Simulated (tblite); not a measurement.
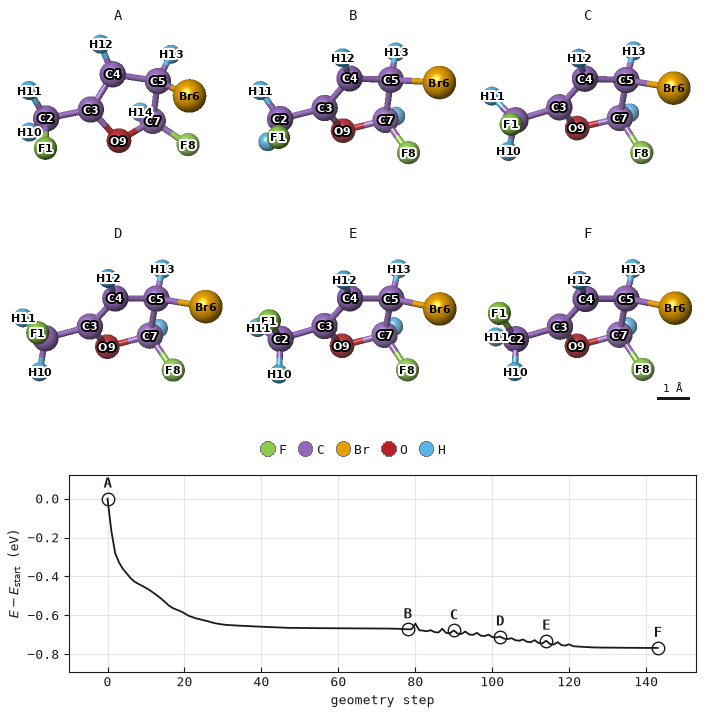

Frames of a relaxation of C5H5BrF2O, marked on the history of the run. The picture is a ball-and-stick view, seen at a tilt.

Theory: GFN2-xTB geometry optimisation, gas phase in tblite 0.8.0. 

What happens along the run?

Answer. After 143 geometry steps the energy has fallen by 0.768 eV. The atom that moves furthest after the best rigid fit is F1 (1.76 Å). By element the largest moves are F 1.76 Å, H 1.62 Å, O 0.96 Å, Br 0.66 Å, C 0.46 Å. Some distances before and after: C7–O9 1.434 → 1.394 Å, C7–H14 1.130 → 1.097 Å, C5–C7 1.520 → 1.546 Å, C5–Br6 1.941 → 1.962 Å. Among the angles between lasting bonds that change: Br6–C5–H13 114.0° → 104.9°, C4–C3–O9 106.4° → 113.6°, C2–C3–O9 122.3° → 115.2°. Among other motions, torsion angles change about C2–C3 by about 130°, C7–O9 by about 55°, C5–C7 by about 50°. Cost: 1.8 s on 1 thread of Arm Neoverse N1, with other jobs on the host. From step 0 to 78: H12 moves most (0.98 Å), energy −0.672 eV. From step 78 to 90: F and H atoms move most (0.45 Å), energy −0.006 eV. From step 90 to 102: F1 moves most (0.31 Å), energy −0.032 eV. From step 102 to 114: F and H atoms move most (0.38 Å), energy −0.021 eV. From step 114 to 143: F1 moves most (0.33 Å), energy −0.037 eV.

```
step  E − E(0), eV
   0        0.0000
   1       -0.1679
   2       -0.2817
   3       -0.3288
   4       -0.3617
   5       -0.3855
   6       -0.4091
   7       -0.4270
   8       -0.4383
   9       -0.4486
  10       -0.4594
  17       -0.5635
  24       -0.6204
  31       -0.6497
  38       -0.6571
  45       -0.6630
  52       -0.6658
  59       -0.6667
  66       -0.6675
  73       -0.6684
  80       -0.6426
  87       -0.6697
  94       -0.6990
 101       -0.7143
 108       -0.7243
 115       -0.7482
 122       -0.7605
 129       -0.7662
 136       -0.7677
 143       -0.7680
```
